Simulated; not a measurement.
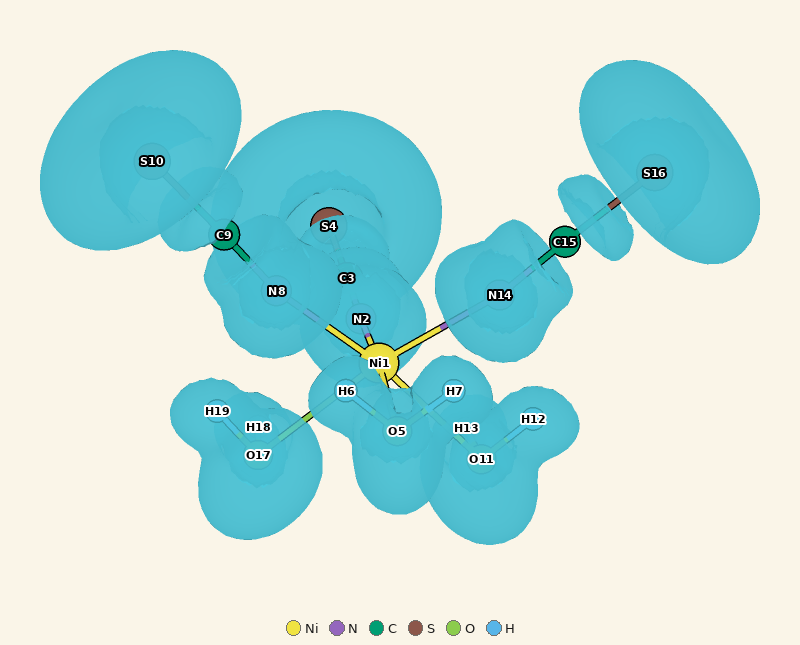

The picture shows: C3H6N3NiO3S3 (charge −1, triplet). Isosurface of the electron localisation function at 0.75 (cyan), seen from one side. Core shells and regions of very low density are left out.

Geometry: r2SCAN-D4/def2-SVP; not at a stationary point (largest force 1.7 eV/Å).

Method: UKS PBE0-D4/def2-TZVP.

```json
{"atom": "Ni", "x (Å)": "-0.2248", "y (Å)": "-0.2065", "z (Å)": "-0.2154"}
{"atom": "N", "x (Å)": "-0.3218", "y (Å)": "-0.5799", "z (Å)": "1.7573"}
{"atom": "C", "x (Å)": "-0.1867", "y (Å)": "-0.6832", "z (Å)": "2.9397"}
{"atom": "S", "x (Å)": "-0.0368", "y (Å)": "-0.8536", "z (Å)": "4.5336"}
{"atom": "O", "x (Å)": "-0.3320", "y (Å)": "-0.0153", "z (Å)": "-2.3825"}
{"atom": "H", "x (Å)": "0.6389", "y (Å)": "-0.1085", "z (Å)": "-2.4167"}
{"atom": "H", "x (Å)": "-0.4447", "y (Å)": "0.9466", "z (Å)": "-2.2562"}
{"atom": "N", "x (Å)": "1.7405", "y (Å)": "-0.3724", "z (Å)": "-0.6034"}
{"atom": "C", "x (Å)": "2.9279", "y (Å)": "-0.2869", "z (Å)": "-0.7031"}
{"atom": "S", "x (Å)": "4.5270", "y (Å)": "-0.2024", "z (Å)": "-0.8702"}
{"atom": "O", "x (Å)": "-2.3939", "y (Å)": "-0.2299", "z (Å)": "-0.0154"}
{"atom": "H", "x (Å)": "-2.3877", "y (Å)": "0.7444", "z (Å)": "-0.0738"}
{"atom": "H", "x (Å)": "-2.2684", "y (Å)": "-0.3821", "z (Å)": "0.9410"}
{"atom": "N", "x (Å)": "-0.5309", "y (Å)": "1.7782", "z (Å)": "-0.3081"}
{"atom": "C", "x (Å)": "-0.5810", "y (Å)": "2.9640", "z (Å)": "-0.1721"}
{"atom": "S", "x (Å)": "-0.6813", "y (Å)": "4.5636", "z (Å)": "-0.0197"}
{"atom": "O", "x (Å)": "-0.1167", "y (Å)": "-2.3797", "z (Å)": "-0.3189"}
{"atom": "H", "x (Å)": "-0.1714", "y (Å)": "-2.4072", "z (Å)": "0.6551"}
{"atom": "H", "x (Å)": "0.8437", "y (Å)": "-2.2891", "z (Å)": "-0.4713"}
```

Q: Where are the electrons localised?

A: The ELF exceeds this value in three regions between bonded C–S atoms (shared pairs), three regions on N in which the atom's valence shell and bonds are merged, three rings or bowls of non-bonding electrons around S and three joined regions spread over several atoms (H, O), in which their bonds and any lone pairs are merged. Profiles from the grid: C–N (1.19 Å): the ELF peaks at about 0.85 between the atoms; a short, multiple covalent bond. C–S (1.61 Å): the ELF peaks at about 0.90 between the atoms: localised, covalent bonding.

Run time: the PBE0-D4/def2-TZVP single point behind this (19 atoms in its input) took 17 s (wall time) on one NVIDIA H100 GPU, with 2 threads of AMD EPYC 7R13. The command was `dft run in.yaml --threads 2 --pin off --events-out ev --progress --plain --max-ram 32768MiB --backend cuda --devices 0, --max-vram 18GiB`. The host and GPU were shared, so the time is rough. The program was a development build.
